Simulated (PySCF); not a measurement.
C₇H₆F₂: NMR shielding calculation

System: C₇H₆F₂ (3,4-difluorotoluene), SMILES Cc1ccc(F)c(F)c1.
Method: GIAO PW91/pcSseg-1 NMR shielding, non-relativistic, gas phase (PySCF 2.14.0).

Some settings of this run were made unusual or wrong on purpose. The geometry comes from this level: GFN2-xTB. Figures and captions count atoms from 1; the log counts them from 0 in places.

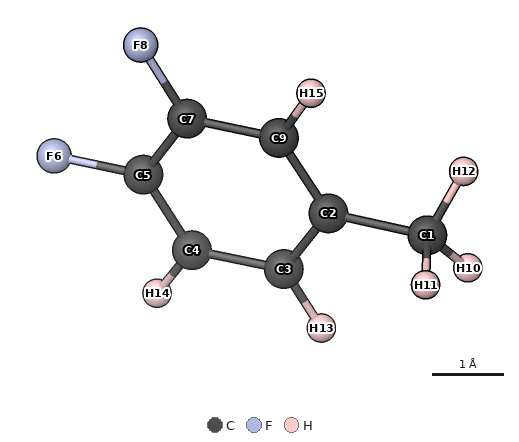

**Figure 1.** The structure as given in the input (ball-and-stick view, seen at a tilt; atoms are numbered from 1 in the order of the input). Bond lengths as drawn: C–C 1.38 to 1.50 Å, C–F 1.35 Å and C–H 1.08 to 1.09 Å.

**Input file**
```
{"job": {"kind": "nmr", "xc": "PW91", "basis": "pcSseg-1", "pop": false, "scf": {"conv": 0.001, "max_cycle": 62}}, "charge": 0, "multiplicity": 1}
C     -2.222678     0.222172    -0.167463
C     -0.739465     0.060819    -0.045468
C     -0.136200    -1.169943    -0.276529
C      1.235234    -1.322325    -0.186172
C      2.023728    -0.234267     0.141195
F      3.357694    -0.381340     0.235338
C      1.433458     1.000979     0.371547
F      2.189657     2.066964     0.689584
C      0.062389     1.148134     0.277842
H     -2.733938    -0.702814     0.085999
H     -2.484127     0.480769    -1.193618
H     -2.582528     1.016270     0.481134
H     -0.747006    -2.022678    -0.531079
H      1.706731    -2.275562    -0.364856
H     -0.367361     2.120811     0.460633
```

The first line tells a small driver script what to run in PySCF; the rest is the geometry in Å.

Machine: 1 CPU thread, shared host.

Launch command:
```bash
OMP_NUM_THREADS=1 python <driver script> task.json out
```

**Output**
```
final grid: 133896 points
cycle   1  E = -469.7157429101  dE =  1.298e+00  |g| = 7.545e-01  |ddm| = 3.901e+00
cycle   2  E = -469.4570769981  dE =  2.587e-01  |g| = 1.335e+00  |ddm| = 1.877e+00
cycle   3  E = -469.8085998023  dE = -3.515e-01  |g| = 2.886e-01  |ddm| = 1.370e+00
cycle   4  E = -469.8316636199  dE = -2.306e-02  |g| = 7.176e-02  |ddm| = 3.680e-01
cycle   5  E = -469.8326643275  dE = -1.001e-03  |g| = 3.918e-02  |ddm| = 9.612e-02
cycle   6  E = -469.8329916755  dE = -3.273e-04  |g| = 6.465e-03  |ddm| = 4.699e-02
converged SCF energy = -469.8329916755

GIAO shielding tensors (ppm)
atom      isotropic    diamagn.    paramagn.     s11        s22        s33       span
  0 C      157.563     245.526     -87.963    135.763    150.954    185.973     50.210
  1 C       44.033     261.243    -217.210    -49.038     13.913    167.223    216.261
  2 C       54.360     252.111    -197.751    -40.999     48.819    155.260    196.259
  3 C       59.781     258.006    -198.225    -23.786     47.287    155.843    179.629
  4 C       22.806     254.358    -231.552    -28.056     16.547     79.927    107.982
  5 F      299.116     472.759    -173.643    221.264    271.236    404.849    183.584
  6 C       21.243     253.691    -232.448    -32.538     16.324     79.944    112.482
  7 F      294.101     474.003    -179.902    216.963    267.264    398.076    181.112
  8 C       59.704     254.880    -195.175    -18.689     53.491    144.311    163.000
  9 H       29.394      29.191       0.203     24.700     28.771     34.711     10.012
 10 H       28.941      28.332       0.609     25.941     26.038     34.844      8.903
 11 H       29.455      29.159       0.295     24.654     29.043     34.666     10.013
 12 H       24.723      33.150      -8.427     21.333     24.502     28.335      7.002
 13 H       24.517      30.158      -5.641     21.449     24.766     27.335      5.887
 14 H       24.579      32.583      -8.004     21.181     23.786     28.771      7.590
```

**What the run reported**

| quantity | value |
| --- | --- |
| outcome | converged |
| total energy | −469.832992 hartree |
| HOMO | −6.05 eV |
| LUMO | −1.47 eV |
| dipole moment | 2.75 D |
| isotropic shielding, C | 21.2 to 157.6 ppm |
| isotropic shielding, F | 294.1 to 299.1 ppm |
| isotropic shielding, H | 24.5 to 29.5 ppm |
| wall time | 18 s |
| peak memory | 0.82 GiB |

Some settings of this run were drawn to be unusual or wrong. It converged; results that depend on the unusual settings are not reference values.

Hardware: one thread of Arm Neoverse V2. The machine was shared with other jobs.
